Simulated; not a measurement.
Geometry relaxation of CH6AlF3Si (part 2 of 2)

The same run, continued: CH6AlF3Si; RKS PBE0-D4/def2-TZVP. The geometry is a transition state displaced along its imaginary mode. The reaction was set up to form Al1–C6 and F2–Si5 and to break Al1–F2 and Si5–C6 (atoms counted from 1 in the order of the input); sticks are drawn by distance alone.

Geometry of the input (Å):
```
Al -0.8070  -0.4997  -0.2756
F  0.4413  -0.3367  1.1192
F  0.6613  -0.3632  -1.1643
F  -1.4165  -1.9942  -0.2453
Si 2.0060  -0.5069  0.4107
C  -1.9508  1.0600  -0.2605
H  2.6920  -0.1731  1.7478
H  2.1753  -1.9287  0.1110
H  2.7034  0.3948  -0.5492
H  -1.3306  2.0351  -0.1104
H  -2.7455  1.0828  0.4519
H  -2.4288  1.2299  -1.2351
```

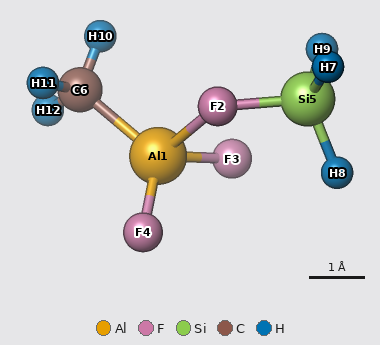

Fig. 1: The geometry at step 12 of the log (ball-and-stick view, seen at a tilt; atoms are numbered from 1 in the order of the input).

**Trajectory as extended XYZ, continued**
```
12
Properties=species:S:1:pos:R:3:forces:R:3 step=5 energy=-23755.42598
Al   -0.8084   -0.4263   -0.3672    0.1113  -0.8670  -0.6902
F     0.5595   -0.2290    0.9697   -0.3572  -0.0366   0.1483
F     0.4129   -0.5318   -1.5622   -0.4367   0.0678   0.6258
F    -1.3733   -1.9413    0.0896    0.2254   0.5808  -0.1167
Si    2.1461   -0.5378    0.5814    0.5330   0.0856  -0.1761
C    -1.9457    1.1160   -0.3479   -0.3131   0.0435   0.2064
H     2.7820   -0.5293    1.9178   -0.0070  -0.0016  -0.0249
H     2.2456   -1.8785   -0.0463   -0.0476   0.2783   0.0496
H     2.5489    0.6492   -0.2143    0.0602  -0.3064   0.0470
H    -1.3718    2.0365   -0.2624    0.0745   0.1747   0.0125
H    -2.6443    1.0751    0.4980    0.0851   0.0444  -0.0988
H    -2.5515    1.1974   -1.2563    0.0722  -0.0637   0.0172
12
Properties=species:S:1:pos:R:3:forces:R:3 step=6 energy=-23755.46347
Al   -0.8268   -0.4414   -0.3682    0.1682  -0.3218  -0.4147
F     0.5312   -0.2505    0.9876    0.2682  -0.0327   0.0022
F     0.4454   -0.5121   -1.4953   -0.2758   0.0210   0.2700
F    -1.4005   -1.9487    0.0350    0.0719   0.1972  -0.0173
Si    2.1448   -0.5291    0.5662    0.0156   0.0864   0.0940
C    -1.9558    1.1151   -0.3360   -0.0672   0.1345   0.0849
H     2.7851   -0.4809    1.9013   -0.0495  -0.0118  -0.0261
H     2.2514   -1.8733   -0.0265   -0.0478   0.0757   0.0030
H     2.6074    0.6027   -0.2626   -0.0989  -0.1080   0.0246
H    -1.3741    2.0380   -0.2459   -0.0195  -0.0267  -0.0049
H    -2.6627    1.0822    0.4984    0.0162   0.0142  -0.0201
H    -2.5454    1.1981   -1.2539    0.0186  -0.0280   0.0043
12
Properties=species:S:1:pos:R:3:forces:R:3 step=7 energy=-23755.45428 accepted=F
Al   -0.8300   -0.4698   -0.4519   -0.1523   0.2659   0.2279
F     0.5438   -0.2366    1.0183   -0.2633  -0.0465  -0.4739
F     0.3900   -0.5176   -1.5894    0.1577  -0.0100   0.0563
F    -1.3734   -1.9590    0.0004   -0.0349  -0.1404   0.0311
Si    2.1292   -0.5137    0.5973    0.2359  -0.0112   0.2338
C    -1.9338    1.1124   -0.3214    0.0898  -0.1360  -0.0959
H     2.7543   -0.4406    1.9325    0.1301  -0.0421   0.0023
H     2.2160   -1.8598    0.0085   -0.0104   0.0271  -0.0061
H     2.5858    0.5873   -0.2655   -0.0495  -0.0011  -0.0370
H    -1.3296    2.0200   -0.2635    0.0144   0.0373   0.0126
H    -2.5914    1.0786    0.5473   -0.0546   0.0169   0.0503
H    -2.5607    1.1990   -1.2125   -0.0628   0.0402  -0.0012
12
Properties=species:S:1:pos:R:3:forces:R:3 step=8 energy=-23755.47842
Al   -0.8316   -0.4488   -0.4205    0.0224  -0.1098   0.0686
F     0.5431   -0.2519    0.9737    0.0931   0.0018   0.0086
F     0.4203   -0.5144   -1.5347   -0.0250  -0.0021  -0.0550
F    -1.3795   -1.9436    0.0405   -0.0097   0.0544  -0.0466
Si    2.1550   -0.5264    0.6009   -0.0893   0.0245  -0.0747
C    -1.9530    1.1161   -0.3341   -0.0729   0.0536  -0.0060
H     2.7865   -0.4794    1.9367   -0.0018   0.0069  -0.0108
H     2.2441   -1.8564   -0.0203    0.0189  -0.0162   0.0520
H     2.5855    0.5831   -0.2663    0.0297   0.0046   0.0620
H    -1.3666    2.0359   -0.2564    0.0073  -0.0102  -0.0033
H    -2.6382    1.0812    0.5176    0.0206  -0.0056  -0.0136
H    -2.5657    1.2048   -1.2370    0.0069  -0.0019   0.0188
12
Properties=species:S:1:pos:R:3:forces:R:3 step=9 energy=-23755.48192
Al   -0.8422   -0.4611   -0.4337   -0.0017  -0.0546  -0.0127
F     0.5362   -0.2912    0.9701   -0.0629  -0.0059  -0.0165
F     0.4084   -0.5234   -1.5495    0.0060  -0.0092  -0.0069
F    -1.4270   -1.9529   -0.0153    0.0160   0.0413  -0.0021
Si    2.1501   -0.5211    0.6074    0.0995   0.0199   0.0150
C    -1.9425    1.1196   -0.3305   -0.0044   0.0335  -0.0059
H     2.7725   -0.4626    1.9465   -0.0086   0.0025   0.0116
H     2.2946   -1.8495   -0.0039   -0.0219  -0.0198  -0.0103
H     2.5736    0.6076   -0.2358   -0.0050   0.0058  -0.0039
H    -1.3448    2.0355   -0.3339    0.0014  -0.0151   0.0190
H    -2.5625    1.1205    0.5697   -0.0074   0.0173  -0.0089
H    -2.6163    1.1788   -1.1909   -0.0110  -0.0156   0.0216
12
Properties=species:S:1:pos:R:3:forces:R:3 step=10 energy=-23755.48290
Al   -0.8451   -0.4653   -0.4471    0.0169   0.0198   0.0121
F     0.5361   -0.2915    0.9587   -0.0262  -0.0054  -0.0287
F     0.3986   -0.5323   -1.5692    0.0037  -0.0013  -0.0001
F    -1.4286   -1.9521   -0.0179   -0.0081  -0.0195   0.0046
Si    2.1549   -0.5186    0.6130    0.0224   0.0059   0.0237
C    -1.9412    1.1197   -0.3287   -0.0049   0.0011  -0.0084
H     2.7651   -0.4600    1.9577   -0.0018   0.0013   0.0050
H     2.2981   -1.8476    0.0007   -0.0058  -0.0038  -0.0083
H     2.5793    0.6119   -0.2273    0.0025   0.0013  -0.0106
H    -1.3397    2.0326   -0.3413   -0.0014  -0.0038   0.0065
H    -2.5491    1.1256    0.5801    0.0069   0.0042  -0.0122
H    -2.6283    1.1776   -1.1786   -0.0042   0.0003   0.0162
12
Properties=species:S:1:pos:R:3:forces:R:3 step=11 energy=-23755.48326
Al   -0.8464   -0.4684   -0.4551    0.0037   0.0176   0.0064
F     0.5333   -0.2957    0.9484   -0.0087  -0.0017  -0.0082
F     0.3944   -0.5372   -1.5800    0.0001   0.0010   0.0014
F    -1.4344   -1.9544   -0.0271   -0.0016  -0.0079   0.0018
Si    2.1563   -0.5164    0.6176    0.0008  -0.0044   0.0117
C    -1.9386    1.1198   -0.3274    0.0026  -0.0053  -0.0122
H     2.7550   -0.4551    1.9675   -0.0017  -0.0001  -0.0035
H     2.3050   -1.8448    0.0042    0.0005   0.0038  -0.0006
H     2.5819    0.6144   -0.2221    0.0019  -0.0002  -0.0056
H    -1.3347    2.0312   -0.3559   -0.0098  -0.0080  -0.0011
H    -2.5286    1.1330    0.5929    0.0063  -0.0002  -0.0040
H    -2.6433    1.1737   -1.1629    0.0060   0.0054   0.0139
12
Properties=species:S:1:pos:R:3:forces:R:3 step=12 energy=-23755.48338
Al   -0.8464   -0.4689   -0.4605   -0.0038   0.0128  -0.0020
F     0.5307   -0.2981    0.9427    0.0036  -0.0008   0.0030
F     0.3937   -0.5363   -1.5862    0.0016  -0.0001   0.0012
F    -1.4360   -1.9554   -0.0356    0.0009  -0.0037   0.0012
Si    2.1559   -0.5161    0.6208   -0.0035  -0.0033   0.0027
C    -1.9372    1.1198   -0.3269    0.0000  -0.0201   0.0080
H     2.7481   -0.4513    1.9733   -0.0020  -0.0002  -0.0037
H     2.3095   -1.8449    0.0092   -0.0010   0.0031   0.0010
H     2.5836    0.6131   -0.2204   -0.0004  -0.0005  -0.0011
H    -1.3342    2.0304   -0.3691    0.0033   0.0106  -0.0022
H    -2.5122    1.1375    0.6029    0.0062  -0.0006  -0.0045
H    -2.6556    1.1702   -1.1501   -0.0049   0.0029  -0.0034
12
Properties=species:S:1:pos:R:3:forces:R:3 step=13 energy=-23755.48345
Al   -0.8455   -0.4683   -0.4650   -0.0020   0.0021  -0.0088
F     0.5287   -0.2999    0.9402   -0.0035   0.0013   0.0085
F     0.3960   -0.5333   -1.5895   -0.0022  -0.0013   0.0046
F    -1.4356   -1.9560   -0.0436    0.0036   0.0034  -0.0009
Si    2.1547   -0.5165    0.6233    0.0048  -0.0012  -0.0038
C    -1.9362    1.1196   -0.3269   -0.0041   0.0034  -0.0004
H     2.7428   -0.4500    1.9773    0.0000  -0.0009  -0.0011
H     2.3108   -1.8455    0.0129   -0.0010   0.0010   0.0005
H     2.5839    0.6120   -0.2181   -0.0007  -0.0009   0.0006
H    -1.3351    2.0314   -0.3847   -0.0079  -0.0081  -0.0004
H    -2.4954    1.1423    0.6126    0.0055   0.0016  -0.0086
H    -2.6690    1.1643   -1.1383    0.0076  -0.0004   0.0099
12
Properties=species:S:1:pos:R:3:forces:R:3 step=14 energy=-23755.48351
Al   -0.8441   -0.4663   -0.4674   -0.0027  -0.0037  -0.0054
F     0.5278   -0.2988    0.9403    0.0073   0.0007   0.0043
F     0.3991   -0.5285   -1.5900    0.0012  -0.0016   0.0016
F    -1.4327   -1.9555   -0.0489    0.0034   0.0043  -0.0014
Si    2.1542   -0.5177    0.6249   -0.0035   0.0004  -0.0019
C    -1.9371    1.1195   -0.3276   -0.0075   0.0126   0.0003
H     2.7411   -0.4526    1.9794   -0.0003  -0.0003   0.0014
H     2.3091   -1.8469    0.0147   -0.0021   0.0000  -0.0012
H     2.5866    0.6102   -0.2157   -0.0020  -0.0007   0.0006
H    -1.3393    2.0326   -0.3984   -0.0080  -0.0106   0.0008
H    -2.4844    1.1466    0.6188    0.0048   0.0019  -0.0101
H    -2.6804    1.1576   -1.1298    0.0094  -0.0030   0.0111
12
Properties=species:S:1:pos:R:3:forces:R:3 step=15 energy=-23755.48353
Al   -0.8393   -0.4616   -0.4715   -0.0035  -0.0034   0.0009
F     0.5281   -0.2938    0.9413   -0.0238   0.0056   0.0073
F     0.4077   -0.5183   -1.5899    0.0001  -0.0001  -0.0025
F    -1.4230   -1.9536   -0.0571   -0.0002  -0.0014  -0.0012
Si    2.1525   -0.5205    0.6281    0.0179  -0.0025  -0.0120
C    -1.9388    1.1191   -0.3289   -0.0197   0.0202   0.0045
H     2.7373   -0.4610    1.9837    0.0038  -0.0013   0.0007
H     2.2995   -1.8490    0.0144    0.0041  -0.0019   0.0029
H     2.5910    0.6064   -0.2106    0.0036   0.0008   0.0038
H    -1.3491    2.0352   -0.4259   -0.0086  -0.0126   0.0016
H    -2.4643    1.1558    0.6300    0.0108  -0.0002  -0.0213
H    -2.7016    1.1414   -1.1135    0.0156  -0.0032   0.0154
12
Properties=species:S:1:pos:R:3:forces:R:3 step=16 energy=-23755.48358
Al   -0.8399   -0.4608   -0.4710    0.0000  -0.0011   0.0005
F     0.5285   -0.2921    0.9414   -0.0008   0.0006  -0.0010
F     0.4066   -0.5172   -1.5901    0.0003   0.0000   0.0009
F    -1.4227   -1.9532   -0.0564    0.0004   0.0000  -0.0006
Si    2.1536   -0.5212    0.6278    0.0045  -0.0005   0.0023
C    -1.9403    1.1195   -0.3293   -0.0113   0.0120   0.0018
H     2.7390   -0.4644    1.9834   -0.0008  -0.0002   0.0013
H     2.3003   -1.8497    0.0142   -0.0010   0.0011  -0.0019
H     2.5953    0.6068   -0.2077   -0.0016  -0.0012  -0.0016
H    -1.3518    2.0359   -0.4285   -0.0065  -0.0095   0.0007
H    -2.4651    1.1573    0.6296    0.0064   0.0000  -0.0125
H    -2.7035    1.1391   -1.1133    0.0104  -0.0011   0.0100
12
Properties=species:S:1:pos:R:3:forces:R:3 step=17 energy=-23755.48359
Al   -0.8397   -0.4601   -0.4699    0.0012  -0.0001  -0.0002
F     0.5292   -0.2910    0.9419    0.0059  -0.0010  -0.0005
F     0.4067   -0.5160   -1.5892    0.0002  -0.0003  -0.0005
F    -1.4219   -1.9528   -0.0555    0.0005   0.0008   0.0001
Si    2.1545   -0.5216    0.6281   -0.0057   0.0002  -0.0020
C    -1.9412    1.1197   -0.3295   -0.0016   0.0027   0.0001
H     2.7399   -0.4664    1.9838   -0.0009   0.0005  -0.0005
H     2.2997   -1.8495    0.0128   -0.0008  -0.0007   0.0010
H     2.5964    0.6059   -0.2079   -0.0001   0.0008   0.0017
H    -1.3534    2.0362   -0.4288   -0.0016  -0.0028   0.0002
H    -2.4669    1.1577    0.6285    0.0006   0.0005  -0.0016
H    -2.7033    1.1380   -1.1141    0.0023  -0.0007   0.0022
12
Properties=species:S:1:pos:R:3:forces:R:3 step=18 energy=-23755.48360
Al   -0.8390   -0.4592   -0.4701    0.0004   0.0005   0.0004
F     0.5297   -0.2899    0.9420    0.0004  -0.0005  -0.0011
F     0.4075   -0.5144   -1.5893    0.0004  -0.0001  -0.0002
F    -1.4202   -1.9524   -0.0558    0.0002   0.0000   0.0002
Si    2.1545   -0.5222    0.6282   -0.0020   0.0009   0.0008
C    -1.9417    1.1197   -0.3296    0.0003   0.0004  -0.0004
H     2.7395   -0.4680    1.9840    0.0002  -0.0002  -0.0002
H     2.2981   -1.8502    0.0127    0.0000   0.0001  -0.0001
H     2.5977    0.6056   -0.2068    0.0003  -0.0004  -0.0001
H    -1.3552    2.0366   -0.4319   -0.0004  -0.0006   0.0001
H    -2.4653    1.1588    0.6294   -0.0002   0.0003   0.0003
H    -2.7056    1.1357   -1.1126    0.0003  -0.0002   0.0003
```

The PBE0-D4/def2-TZVP run behind this (12 atoms in its input) needed 51 s (wall time) on 8 threads of Arm Neoverse V1. The command was `dft run in.yaml --threads 8 --pin off --events-out ev --progress --plain --max-ram 19148MiB`. The host was shared with other jobs. The program was a development build.
